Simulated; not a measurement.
# Run report: SiH4ClOF3, molecular dynamics (part 1 of 5)

The run: molecular dynamics of SiH4ClOF3. Method and program: RKS PBE0-D4/def2-SVP.

It belongs to a series of runs on one base structure; here: dynamics from the highest image of the converged band. Figures and captions count atoms from 1; the log counts them from 0 in places.

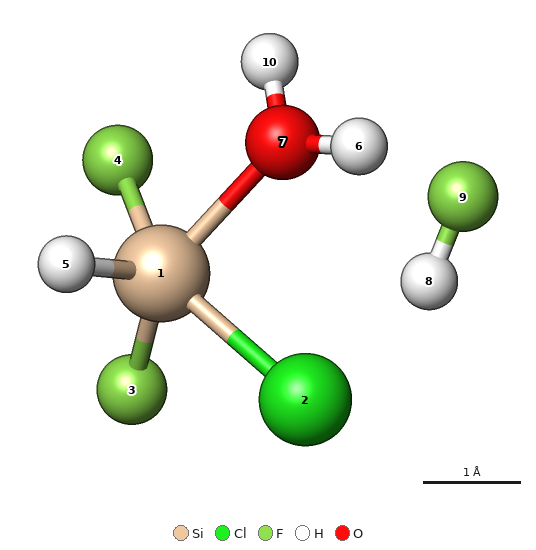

Figure 1. The starting structure (ball-and-stick view, seen at a tilt; atoms are numbered from 1 in the order of the input). Bond lengths as drawn: Cl–Si 2.21 Å, F–H 0.96 Å, F–Si 1.62 to 1.65 Å, H–O 0.97 to 1.00 Å, H–Si 1.47 Å and O–Si 1.90 Å.

Input file
```yaml
crystal:
  periodic: [false, false, false]
  atoms:
    - { symbol: Si, position_ang: [-1.186682, 0.207052, -0.178259] }
    - { symbol: Cl, position_ang: [-0.310899, -1.824563, -0.234243] }
    - { symbol: F, position_ang: [-2.265855, -0.27911, -1.289519] }
    - { symbol: F, position_ang: [-1.266473, 1.790549, -0.652051] }
    - { symbol: H, position_ang: [-1.716547, 0.206153, 1.191723] }
    - { symbol: H, position_ang: [1.423255, 0.166514, 0.265577] }
    - { symbol: O, position_ang: [0.627674, 0.728723, 0.048198] }
    - { symbol: H, position_ang: [1.57399, -1.611889, 0.3668] }
    - { symbol: F, position_ang: [2.321782, -1.052567, 0.577506] }
    - { symbol: H, position_ang: [0.799757, 1.668938, -0.09563] }
basis:
  gaussian: { orbitals: def2-SVP }
hamiltonian:
  xc: pbe0
  dispersion: d4
md:
  timestep: 0.5
  n_steps: 200
  ensemble: nve
  temperature: 100.0
  initial_velocities: maxwell_boltzmann
  seed: 11598
```

Run on 2 threads of Arm Neoverse V1, 24 GiB of memory available, shared host.

Command:
```bash
dft run input.yaml --threads 2 --pin off --max-ram 3072MiB --backend cpu --events-out ev --progress --plain --runs-dir out
```

Log
```
Engine: dft, aarch64-unknown-linux-gnu
Functional definition: PBE0
  parameter a = 0.25
  parameter kappa = 0.804
  parameter beta = 0.06672455060314922
  exchange = (1 - a)*pbe_x(kappa = kappa, mu = beta*pi^2/3) + a*exact_x
  correlation = pbe_c(beta = beta)
1122 factors; integrals over basis functions are off by at most 5.2e-4 eV
mean field evaluation 1: about -30630.7703 eV, gradient 5.7e1 eV
mean field evaluation 2: about -30627.0954 eV, gradient 7.6e1 eV
mean field evaluation 4: about -30635.8553 eV, gradient 1.9e0 eV
mean field evaluation 8: about -30635.8796 eV, gradient 9.6e-2 eV
mean field evaluation 16: about -30635.8796 eV, gradient 9.9e-6 eV
mean field -30635.87960152 eV, -1125.8478096107 hartree, gradient 9.7e-6 eV, S^2 0.000000; 0 other end points of the search recorded, 0 dependent functions left out
the calculation of the forces begins
reference -30635.87962307 eV, -1125.8478104027 hartree; 35, 35 occupied and 77, 77 virtual orbitals, 1122 factors
md step     0: t =     0.00 fs  T =   100.0 K  F+E_penalty+E_count = -30636.05554028 eV  E_kin = 0.103408 eV  conserved = -30635.95213228 eV  (27 SCF iters)
these checks for a lower state are left out or cut short: starts, cluster_reference, orbital_swaps, neighbouring_geometries, increment
1122 factors; integrals over basis functions are off by at most 5.3e-4 eV
mean field -30635.87630606 eV, -1125.8476885050 hartree, gradient 1.4e-5 eV, S^2 0.000000; 0 other end points of the search recorded, 0 dependent functions left out
the calculation of the forces begins
reference -30635.87632761 eV, -1125.8476892968 hartree; 35, 35 occupied and 77, 77 virtual orbitals, 1122 factors
md step     1: t =     0.50 fs  T =    96.9 K  F+E_penalty+E_count = -30636.05220918 eV  E_kin = 0.100159 eV  conserved = -30635.95204987 eV  (31 SCF iters)
[... from here on the SCF iterations and repeated set-up lines of each step are left out, up to the last step ...]
md step     2: t =     1.00 fs  T =    88.6 K  F+E_penalty+E_count = -30636.04354306 eV  E_kin = 0.091668 eV  conserved = -30635.95187470 eV  (30 SCF iters)
md step     3: t =     1.50 fs  T =    77.9 K  F+E_penalty+E_count = -30636.03222760 eV  E_kin = 0.080552 eV  conserved = -30635.95167534 eV  (30 SCF iters)
md step     4: t =     2.00 fs  T =    67.6 K  F+E_penalty+E_count = -30636.02137042 eV  E_kin = 0.069855 eV  conserved = -30635.95151562 eV  (24 SCF iters)
md step     5: t =     2.50 fs  T =    60.0 K  F+E_penalty+E_count = -30636.01348662 eV  E_kin = 0.062049 eV  conserved = -30635.95143721 eV  (24 SCF iters)
md step     6: t =     3.00 fs  T =    56.5 K  F+E_penalty+E_count = -30636.00982694 eV  E_kin = 0.058376 eV  conserved = -30635.95145093 eV  (24 SCF iters)
md step     7: t =     3.50 fs  T =    56.7 K  F+E_penalty+E_count = -30636.01018916 eV  E_kin = 0.058649 eV  conserved = -30635.95153969 eV  (24 SCF iters)
md step     8: t =     4.00 fs  T =    59.5 K  F+E_penalty+E_count = -30636.01317228 eV  E_kin = 0.061501 eV  conserved = -30635.95167141 eV  (24 SCF iters)
md step     9: t =     4.50 fs  T =    62.8 K  F+E_penalty+E_count = -30636.01670143 eV  E_kin = 0.064894 eV  conserved = -30635.95180705 eV  (31 SCF iters)
md step    10: t =     5.00 fs  T =    64.6 K  F+E_penalty+E_count = -30636.01866113 eV  E_kin = 0.066753 eV  conserved = -30635.95190799 eV  (30 SCF iters)
md step    11: t =     5.50 fs  T =    63.4 K  F+E_penalty+E_count = -30636.01752819 eV  E_kin = 0.065590 eV  conserved = -30635.95193855 eV  (31 SCF iters)
md step    12: t =     6.00 fs  T =    59.0 K  F+E_penalty+E_count = -30636.01293387 eV  E_kin = 0.061059 eV  conserved = -30635.95187472 eV  (30 SCF iters)
md step    13: t =     6.50 fs  T =    52.5 K  F+E_penalty+E_count = -30636.00599794 eV  E_kin = 0.054274 eV  conserved = -30635.95172443 eV  (31 SCF iters)
md step    14: t =     7.00 fs  T =    46.0 K  F+E_penalty+E_count = -30635.99914696 eV  E_kin = 0.047603 eV  conserved = -30635.95154403 eV  (30 SCF iters)
md step    15: t =     7.50 fs  T =    42.3 K  F+E_penalty+E_count = -30635.99520341 eV  E_kin = 0.043777 eV  conserved = -30635.95142671 eV  (24 SCF iters)
md step    16: t =     8.00 fs  T =    43.0 K  F+E_penalty+E_count = -30635.99596548 eV  E_kin = 0.044516 eV  conserved = -30635.95144929 eV  (24 SCF iters)
md step    17: t =     8.50 fs  T =    47.8 K  F+E_penalty+E_count = -30636.00107212 eV  E_kin = 0.049459 eV  conserved = -30635.95161336 eV  (24 SCF iters)
md step    18: t =     9.00 fs  T =    54.3 K  F+E_penalty+E_count = -30636.00801378 eV  E_kin = 0.056181 eV  conserved = -30635.95183234 eV  (31 SCF iters)
md step    19: t =     9.50 fs  T =    59.4 K  F+E_penalty+E_count = -30636.01343282 eV  E_kin = 0.061444 eV  conserved = -30635.95198930 eV  (29 SCF iters)
md step    20: t =    10.00 fs  T =    60.8 K  F+E_penalty+E_count = -30636.01488745 eV  E_kin = 0.062876 eV  conserved = -30635.95201096 eV  (31 SCF iters)
md step    21: t =    10.50 fs  T =    58.1 K  F+E_penalty+E_count = -30636.01197663 eV  E_kin = 0.060072 eV  conserved = -30635.95190428 eV  (30 SCF iters)
md step    22: t =    11.00 fs  T =    52.7 K  F+E_penalty+E_count = -30636.00626873 eV  E_kin = 0.054531 eV  conserved = -30635.95173800 eV  (31 SCF iters)
md step    23: t =    11.50 fs  T =    47.1 K  F+E_penalty+E_count = -30636.00028568 eV  E_kin = 0.048692 eV  conserved = -30635.95159339 eV  (24 SCF iters)
md step    24: t =    12.00 fs  T =    43.3 K  F+E_penalty+E_count = -30635.99626236 eV  E_kin = 0.044741 eV  conserved = -30635.95152165 eV  (24 SCF iters)
md step    25: t =    12.50 fs  T =    42.4 K  F+E_penalty+E_count = -30635.99533789 eV  E_kin = 0.043809 eV  conserved = -30635.95152869 eV  (24 SCF iters)
md step    26: t =    13.00 fs  T =    44.3 K  F+E_penalty+E_count = -30635.99742622 eV  E_kin = 0.045837 eV  conserved = -30635.95158942 eV  (24 SCF iters)
md step    27: t =    13.50 fs  T =    48.3 K  F+E_penalty+E_count = -30636.00157560 eV  E_kin = 0.049903 eV  conserved = -30635.95167239 eV  (24 SCF iters)
md step    28: t =    14.00 fs  T =    52.9 K  F+E_penalty+E_count = -30636.00645389 eV  E_kin = 0.054698 eV  conserved = -30635.95175610 eV  (31 SCF iters)
md step    29: t =    14.50 fs  T =    56.9 K  F+E_penalty+E_count = -30636.01071698 eV  E_kin = 0.058890 eV  conserved = -30635.95182723 eV  (31 SCF iters)
md step    30: t =    15.00 fs  T =    59.4 K  F+E_penalty+E_count = -30636.01325854 eV  E_kin = 0.061388 eV  conserved = -30635.95187053 eV  (30 SCF iters)
md step    31: t =    15.50 fs  T =    59.6 K  F+E_penalty+E_count = -30636.01346546 eV  E_kin = 0.061600 eV  conserved = -30635.95186587 eV  (31 SCF iters)
md step    32: t =    16.00 fs  T =    57.8 K  F+E_penalty+E_count = -30636.01152217 eV  E_kin = 0.059725 eV  conserved = -30635.95179728 eV  (30 SCF iters)
md step    33: t =    16.50 fs  T =    55.1 K  F+E_penalty+E_count = -30636.00860778 eV  E_kin = 0.056932 eV  conserved = -30635.95167623 eV  (30 SCF iters)
md step    34: t =    17.00 fs  T =    53.3 K  F+E_penalty+E_count = -30636.00666689 eV  E_kin = 0.055111 eV  conserved = -30635.95155552 eV  (24 SCF iters)
md step    35: t =    17.50 fs  T =    54.2 K  F+E_penalty+E_count = -30636.00758028 eV  E_kin = 0.056071 eV  conserved = -30635.95150894 eV  (23 SCF iters)
md step    36: t =    18.00 fs  T =    58.5 K  F+E_penalty+E_count = -30636.01205270 eV  E_kin = 0.060472 eV  conserved = -30635.95158120 eV  (23 SCF iters)
md step    37: t =    18.50 fs  T =    65.0 K  F+E_penalty+E_count = -30636.01898056 eV  E_kin = 0.067239 eV  conserved = -30635.95174195 eV  (30 SCF iters)
md step    38: t =    19.00 fs  T =    71.6 K  F+E_penalty+E_count = -30636.02592577 eV  E_kin = 0.074026 eV  conserved = -30635.95189971 eV  (31 SCF iters)
md step    39: t =    19.50 fs  T =    75.9 K  F+E_penalty+E_count = -30636.03048022 eV  E_kin = 0.078512 eV  conserved = -30635.95196775 eV  (30 SCF iters)
md step    40: t =    20.00 fs  T =    77.0 K  F+E_penalty+E_count = -30636.03154974 eV  E_kin = 0.079622 eV  conserved = -30635.95192755 eV  (28 SCF iters)
md step    41: t =    20.50 fs  T =    75.3 K  F+E_penalty+E_count = -30636.02965475 eV  E_kin = 0.077824 eV  conserved = -30635.95183033 eV  (30 SCF iters)
md step    42: t =    21.00 fs  T =    72.0 K  F+E_penalty+E_count = -30636.02619588 eV  E_kin = 0.074448 eV  conserved = -30635.95174761 eV  (31 SCF iters)
md step    43: t =    21.50 fs  T =    68.4 K  F+E_penalty+E_count = -30636.02240659 eV  E_kin = 0.070691 eV  conserved = -30635.95171523 eV  (31 SCF iters)
md step    44: t =    22.00 fs  T =    64.9 K  F+E_penalty+E_count = -30636.01879343 eV  E_kin = 0.067072 eV  conserved = -30635.95172097 eV  (31 SCF iters)
md step    45: t =    22.50 fs  T =    61.5 K  F+E_penalty+E_count = -30636.01527938 eV  E_kin = 0.063548 eV  conserved = -30635.95173156 eV  (31 SCF iters)
md step    46: t =    23.00 fs  T =    58.0 K  F+E_penalty+E_count = -30636.01168389 eV  E_kin = 0.059959 eV  conserved = -30635.95172490 eV  (31 SCF iters)
md step    47: t =    23.50 fs  T =    54.5 K  F+E_penalty+E_count = -30636.00806160 eV  E_kin = 0.056359 eV  conserved = -30635.95170247 eV  (31 SCF iters)
md step    48: t =    24.00 fs  T =    51.3 K  F+E_penalty+E_count = -30636.00470452 eV  E_kin = 0.053025 eV  conserved = -30635.95167975 eV  (31 SCF iters)
md step    49: t =    24.50 fs  T =    48.6 K  F+E_penalty+E_count = -30636.00192940 eV  E_kin = 0.050259 eV  conserved = -30635.95167063 eV  (23 SCF iters)
md step    50: t =    25.00 fs  T =    46.6 K  F+E_penalty+E_count = -30635.99988081 eV  E_kin = 0.048204 eV  conserved = -30635.95167653 eV  (24 SCF iters)
md step    51: t =    25.50 fs  T =    45.3 K  F+E_penalty+E_count = -30635.99850585 eV  E_kin = 0.046818 eV  conserved = -30635.95168747 eV  (31 SCF iters)
md step    52: t =    26.00 fs  T =    44.5 K  F+E_penalty+E_count = -30635.99769518 eV  E_kin = 0.046005 eV  conserved = -30635.95169058 eV  (30 SCF iters)
md step    53: t =    26.50 fs  T =    44.3 K  F+E_penalty+E_count = -30635.99745552 eV  E_kin = 0.045772 eV  conserved = -30635.95168367 eV  (31 SCF iters)
md step    54: t =    27.00 fs  T =    44.7 K  F+E_penalty+E_count = -30635.99792992 eV  E_kin = 0.046250 eV  conserved = -30635.95168023 eV  (31 SCF iters)
md step    55: t =    27.50 fs  T =    45.9 K  F+E_penalty+E_count = -30635.99919748 eV  E_kin = 0.047499 eV  conserved = -30635.95169869 eV  (31 SCF iters)
md step    56: t =    28.00 fs  T =    47.6 K  F+E_penalty+E_count = -30636.00101432 eV  E_kin = 0.049274 eV  conserved = -30635.95174068 eV  (31 SCF iters)
md step    57: t =    28.50 fs  T =    49.4 K  F+E_penalty+E_count = -30636.00281097 eV  E_kin = 0.051032 eV  conserved = -30635.95177886 eV  (31 SCF iters)
md step    58: t =    29.00 fs  T =    50.6 K  F+E_penalty+E_count = -30636.00409543 eV  E_kin = 0.052318 eV  conserved = -30635.95177705 eV  (30 SCF iters)
md step    59: t =    29.50 fs  T =    51.5 K  F+E_penalty+E_count = -30636.00495402 eV  E_kin = 0.053223 eV  conserved = -30635.95173127 eV  (29 SCF iters)
md step    60: t =    30.00 fs  T =    52.6 K  F+E_penalty+E_count = -30636.00608042 eV  E_kin = 0.054396 eV  conserved = -30635.95168401 eV  (24 SCF iters)
md step    61: t =    30.50 fs  T =    54.6 K  F+E_penalty+E_count = -30636.00814733 eV  E_kin = 0.056460 eV  conserved = -30635.95168772 eV  (24 SCF iters)
md step    62: t =    31.00 fs  T =    57.3 K  F+E_penalty+E_count = -30636.01105484 eV  E_kin = 0.059304 eV  conserved = -30635.95175094 eV  (30 SCF iters)
md step    63: t =    31.50 fs  T =    59.9 K  F+E_penalty+E_count = -30636.01380808 eV  E_kin = 0.061978 eV  conserved = -30635.95182966 eV  (31 SCF iters)
md step    64: t =    32.00 fs  T =    61.2 K  F+E_penalty+E_count = -30636.01516232 eV  E_kin = 0.063295 eV  conserved = -30635.95186771 eV  (31 SCF iters)
md step    65: t =    32.50 fs  T =    60.6 K  F+E_penalty+E_count = -30636.01446089 eV  E_kin = 0.062620 eV  conserved = -30635.95184090 eV  (30 SCF iters)
md step    66: t =    33.00 fs  T =    58.3 K  F+E_penalty+E_count = -30636.01202185 eV  E_kin = 0.060255 eV  conserved = -30635.95176654 eV  (31 SCF iters)
md step    67: t =    33.50 fs  T =    55.3 K  F+E_penalty+E_count = -30636.00891287 eV  E_kin = 0.057231 eV  conserved = -30635.95168191 eV  (31 SCF iters)
md step    68: t =    34.00 fs  T =    53.0 K  F+E_penalty+E_count = -30636.00639757 eV  E_kin = 0.054777 eV  conserved = -30635.95162087 eV  (23 SCF iters)
md step    69: t =    34.50 fs  T =    52.0 K  F+E_penalty+E_count = -30636.00541418 eV  E_kin = 0.053814 eV  conserved = -30635.95160062 eV  (24 SCF iters)
md step    70: t =    35.00 fs  T =    52.9 K  F+E_penalty+E_count = -30636.00629302 eV  E_kin = 0.054671 eV  conserved = -30635.95162170 eV  (24 SCF iters)
md step    71: t =    35.50 fs  T =    55.2 K  F+E_penalty+E_count = -30636.00873090 eV  E_kin = 0.057057 eV  conserved = -30635.95167435 eV  (24 SCF iters)
md step    72: t =    36.00 fs  T =    58.2 K  F+E_penalty+E_count = -30636.01193651 eV  E_kin = 0.060193 eV  conserved = -30635.95174367 eV  (30 SCF iters)
md step    73: t =    36.50 fs  T =    61.0 K  F+E_penalty+E_count = -30636.01485833 eV  E_kin = 0.063044 eV  conserved = -30635.95181431 eV  (30 SCF iters)
md step    74: t =    37.00 fs  T =    62.5 K  F+E_penalty+E_count = -30636.01644520 eV  E_kin = 0.064579 eV  conserved = -30635.95186651 eV  (30 SCF iters)
md step    75: t =    37.50 fs  T =    62.0 K  F+E_penalty+E_count = -30636.01596749 eV  E_kin = 0.064092 eV  conserved = -30635.95187592 eV  (30 SCF iters)
md step    76: t =    38.00 fs  T =    59.6 K  F+E_penalty+E_count = -30636.01340541 eV  E_kin = 0.061587 eV  conserved = -30635.95181863 eV  (31 SCF iters)
md step    77: t =    38.50 fs  T =    56.2 K  F+E_penalty+E_count = -30636.00978152 eV  E_kin = 0.058086 eV  conserved = -30635.95169582 eV  (31 SCF iters)
md step    78: t =    39.00 fs  T =    53.7 K  F+E_penalty+E_count = -30636.00708193 eV  E_kin = 0.055524 eV  conserved = -30635.95155796 eV  (30 SCF iters)
md step    79: t =    39.50 fs  T =    54.1 K  F+E_penalty+E_count = -30636.00744516 eV  E_kin = 0.055953 eV  conserved = -30635.95149215 eV  (23 SCF iters)
md step    80: t =    40.00 fs  T =    58.3 K  F+E_penalty+E_count = -30636.01184876 eV  E_kin = 0.060288 eV  conserved = -30635.95156086 eV  (29 SCF iters)
md step    81: t =    40.50 fs  T =    65.2 K  F+E_penalty+E_count = -30636.01920657 eV  E_kin = 0.067466 eV  conserved = -30635.95174027 eV  (31 SCF iters)
md step    82: t =    41.00 fs  T =    72.3 K  F+E_penalty+E_count = -30636.02672634 eV  E_kin = 0.074793 eV  conserved = -30635.95193318 eV  (30 SCF iters)
md step    83: t =    41.50 fs  T =    76.7 K  F+E_penalty+E_count = -30636.03135669 eV  E_kin = 0.079315 eV  conserved = -30635.95204184 eV  (31 SCF iters)
md step    84: t =    42.00 fs  T =    76.6 K  F+E_penalty+E_count = -30636.03128130 eV  E_kin = 0.079254 eV  conserved = -30635.95202723 eV  (30 SCF iters)
md step    85: t =    42.50 fs  T =    72.2 K  F+E_penalty+E_count = -30636.02656725 eV  E_kin = 0.074654 eV  conserved = -30635.95191327 eV  (30 SCF iters)
md step    86: t =    43.00 fs  T =    64.9 K  F+E_penalty+E_count = -30636.01886108 eV  E_kin = 0.067107 eV  conserved = -30635.95175359 eV  (30 SCF iters)
md step    87: t =    43.50 fs  T =    57.0 K  F+E_penalty+E_count = -30636.01058558 eV  E_kin = 0.058984 eV  conserved = -30635.95160127 eV  (30 SCF iters)
md step    88: t =    44.00 fs  T =    50.9 K  F+E_penalty+E_count = -30636.00410450 eV  E_kin = 0.052610 eV  conserved = -30635.95149470 eV  (24 SCF iters)
md step    89: t =    44.50 fs  T =    48.0 K  F+E_penalty+E_count = -30636.00108912 eV  E_kin = 0.049632 eV  conserved = -30635.95145712 eV  (24 SCF iters)
md step    90: t =    45.00 fs  T =    49.0 K  F+E_penalty+E_count = -30636.00212702 eV  E_kin = 0.050629 eV  conserved = -30635.95149796 eV  (24 SCF iters)
md step    91: t =    45.50 fs  T =    53.1 K  F+E_penalty+E_count = -30636.00656804 eV  E_kin = 0.054957 eV  conserved = -30635.95161113 eV  (23 SCF iters)
md step    92: t =    46.00 fs  T =    58.9 K  F+E_penalty+E_count = -30636.01263884 eV  E_kin = 0.060868 eV  conserved = -30635.95177051 eV  (31 SCF iters)
md step    93: t =    46.50 fs  T =    63.8 K  F+E_penalty+E_count = -30636.01788658 eV  E_kin = 0.065960 eV  conserved = -30635.95192668 eV  (31 SCF iters)
md step    94: t =    47.00 fs  T =    65.7 K  F+E_penalty+E_count = -30636.01997565 eV  E_kin = 0.067961 eV  conserved = -30635.95201423 eV  (30 SCF iters)
md step    95: t =    47.50 fs  T =    63.6 K  F+E_penalty+E_count = -30636.01770874 eV  E_kin = 0.065735 eV  conserved = -30635.95197393 eV  (30 SCF iters)
md step    96: t =    48.00 fs  T =    58.1 K  F+E_penalty+E_count = -30636.01189892 eV  E_kin = 0.060106 eV  conserved = -30635.95179310 eV  (30 SCF iters)
md step    97: t =    48.50 fs  T =    52.2 K  F+E_penalty+E_count = -30636.00548329 eV  E_kin = 0.053941 eV  conserved = -30635.95154229 eV  (31 SCF iters)
md step    98: t =    49.00 fs  T =    49.3 K  F+E_penalty+E_count = -30636.00237767 eV  E_kin = 0.051015 eV  conserved = -30635.95136291 eV  (24 SCF iters)
md step    99: t =    49.50 fs  T =    52.2 K  F+E_penalty+E_count = -30636.00532682 eV  E_kin = 0.053946 eV  conserved = -30635.95138053 eV  (24 SCF iters)
md step   100: t =    50.00 fs  T =    60.4 K  F+E_penalty+E_count = -30636.01404521 eV  E_kin = 0.062442 eV  conserved = -30635.95160295 eV  (24 SCF iters)
md step   101: t =    50.50 fs  T =    70.8 K  F+E_penalty+E_count = -30636.02511297 eV  E_kin = 0.073207 eV  conserved = -30635.95190622 eV  (28 SCF iters)
md step   102: t =    51.00 fs  T =    79.0 K  F+E_penalty+E_count = -30636.03381949 eV  E_kin = 0.081691 eV  conserved = -30635.95212841 eV  (30 SCF iters)
md step   103: t =    51.50 fs  T =    81.7 K  F+E_penalty+E_count = -30636.03661098 eV  E_kin = 0.084436 eV  conserved = -30635.95217548 eV  (30 SCF iters)
md step   104: t =    52.00 fs  T =    77.9 K  F+E_penalty+E_count = -30636.03257763 eV  E_kin = 0.080523 eV  conserved = -30635.95205481 eV  (30 SCF iters)
md step   105: t =    52.50 fs  T =    69.2 K  F+E_penalty+E_count = -30636.02343402 eV  E_kin = 0.071596 eV  conserved = -30635.95183781 eV  (31 SCF iters)
md step   106: t =    53.00 fs  T =    58.9 K  F+E_penalty+E_count = -30636.01246901 eV  E_kin = 0.060859 eV  conserved = -30635.95161024 eV  (30 SCF iters)
md step   107: t =    53.50 fs  T =    50.1 K  F+E_penalty+E_count = -30636.00321244 eV  E_kin = 0.051772 eV  conserved = -30635.95144045 eV  (24 SCF iters)
md step   108: t =    54.00 fs  T =    45.4 K  F+E_penalty+E_count = -30635.99833069 eV  E_kin = 0.046961 eV  conserved = -30635.95136958 eV  (23 SCF iters)
md step   109: t =    54.50 fs  T =    46.0 K  F+E_penalty+E_count = -30635.99894391 eV  E_kin = 0.047532 eV  conserved = -30635.95141191 eV  (22 SCF iters)
md step   110: t =    55.00 fs  T =    51.1 K  F+E_penalty+E_count = -30636.00438247 eV  E_kin = 0.052824 eV  conserved = -30635.95155814 eV  (23 SCF iters)
```

The PBE0-D4/def2-SVP dynamics run behind this (10 atoms in its input) took 10 min of wall time on 2 threads of Arm Neoverse V1. The machine was shared, so the time is rough. The program was a development build.
